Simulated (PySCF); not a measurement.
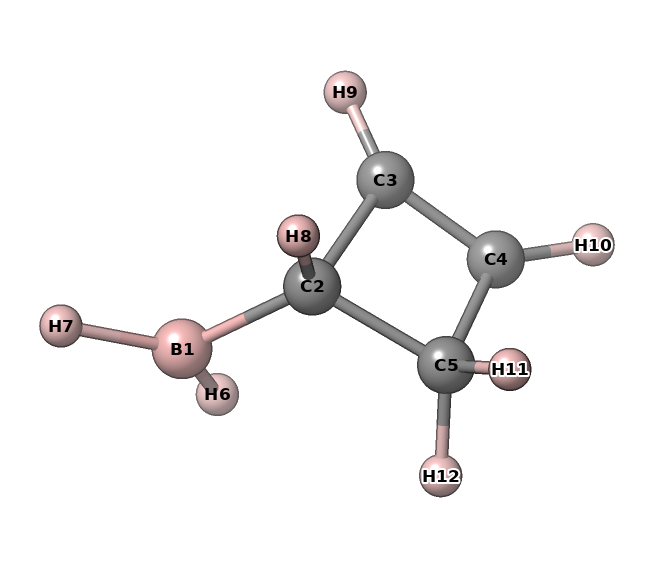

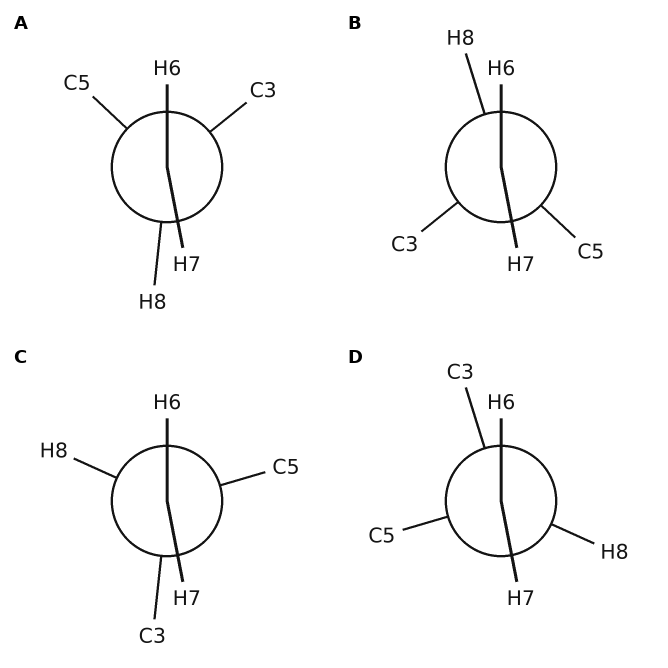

Atoms fade into the background with distance from the viewer. Bonds that would overlap in a projection are set slightly apart. Geometry: a distorted geometry made from a computed GFN2-xTB structure, not a minimum.

Which Newman projection shows the view along B1–C2, with B1 in front?

Answer. A. The torsion angle H6–B1–C2–C5 is −46°, synclinal (gauche).

Timing: the PBE0/pcSseg-1 NMR shielding run behind this (12 atoms in its input) took 8.6 s (wall time) on one thread (processor not recorded).
